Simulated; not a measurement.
## In2Se (model cell, started as cuprite), mode at Γ of 116.3i cm⁻¹, pattern of space group no. 160: energy from the parent against largest atomic shift, fitted and tested on a withheld row

System: In2Se (model cell, started as cuprite), mode at Γ of 116.3i cm⁻¹, pattern of space group no. 160, 2 Se and 4 In in the cell. Cell as run: a = 6.628, b = 6.628, c = 6.628 Å, angles 90.0, 90.0, 90.0°, 6 atoms. From the study “In2Se (model cell, started as cuprite): following an unstable mode”.

Method: DFT PBEsol, scalar-relativistic, plane waves, PAW. Settings shared by all rows: cutoff 420 eV, Methfessel-Paxton occupations, smearing width 0.2 eV. Each path keeps the symmetry of its pattern, so a lower phase may lie along a pattern not tried. The starting cell was built on a prototype and not taken from a measurement, so the phase need not exist.

Computed values, one withheld:

```csv
largest atomic shift (Å),energy from the parent (meV/atom)
0,0.0
0.04,-1.6
0.08,-5.8
0.14,-14.6
0.22,-25.9
0.32,?
0.45,-5.8
0.6,125.3
```

Q: What energy from the parent should the row at largest atomic shift = 0.32 Å hold? Fit a suitable law to the other rows.

**Law.** Measured from the parent, where it is zero, the energy is expanded in even powers of the amplitude, as for a mode whose two signs are alike. In symbols, E = c2 u² + c4 u⁴ + c6 u⁶, with energy from the parent in meV/atom.

**Fit.** Least squares on 6 rows gives c2 = -753.793, c4 = 4254.56 and c6 = -3316.57.

```csv
largest atomic shift (Å),computed,fit,computed − fit
0.04,-1.6,-1.20,-0.40
0.08,-5.8,-4.65,-1.15
0.14,-14.6,-13.16,-1.44
0.22,-25.9,-26.89,0.99
0.45,-5.8,-5.72,-0.08
0.6,125.3,125.29,0.01
```

The quadratic term is negative, so the parent is unstable along this mode; the fit's minimum lies at u = 0.317 Å, 36.2 meV/atom down.

**Prediction.** At largest atomic shift = 0.32 Å the law predicts -36.14 meV/atom. The computed value is -32.0 meV/atom, 4.14 above the prediction (11.4 % of it). The row lies between fitted rows, so this is an interpolation. The miss is 4.8 times the rms residual of the fit, 0.87.

So the prediction fails: the law follows the fitted rows but not this one.

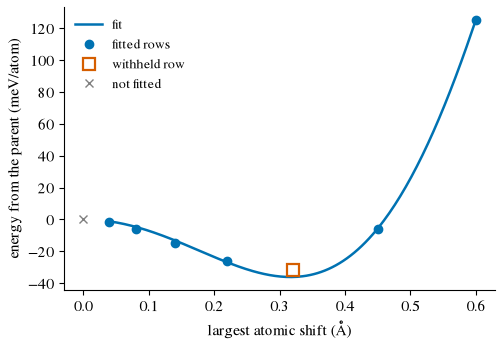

The rows, the fitted law and the withheld row.

Measured cost of this study's runs, whether or not they are used above (PBEsol, In2Se, 6 atoms, cutoff 420 eV), all on 8 threads of Arm Neoverse V2, shared host:

| run | k-mesh | q-mesh | runs | wall time |
| --- | --- | --- | --- | --- |
| SCF | 4×4×4 | – | 1 | 1.2 s |
| cell relaxation | 6×6×6 | – | 3 | 8.1 s to 1.8 min each |
| DFPT phonons | 6×6×6 | – | 1 | 43 s |
| DFPT phonons | 6×6×6 | 2×2×2 | 1 | 3.1 min |
| SCF | 6×6×6 | – | 16 | 1.9 to 7.4 s each |
| cell relaxation | 6×6×8 | – | 1 | 36 s |
| DFPT phonons | 6×6×8 | – | 1 | 68 s |

[Logs are printed without paths, hosts, clocks, repeated set-up lines and the standing remarks that a program may print on its own settings, such as how far it seeks lower states.]

[Hosts, paths, dates, database ids (printed as entryN), source tags and the programs' standing remarks are cut or masked in the printed files.]
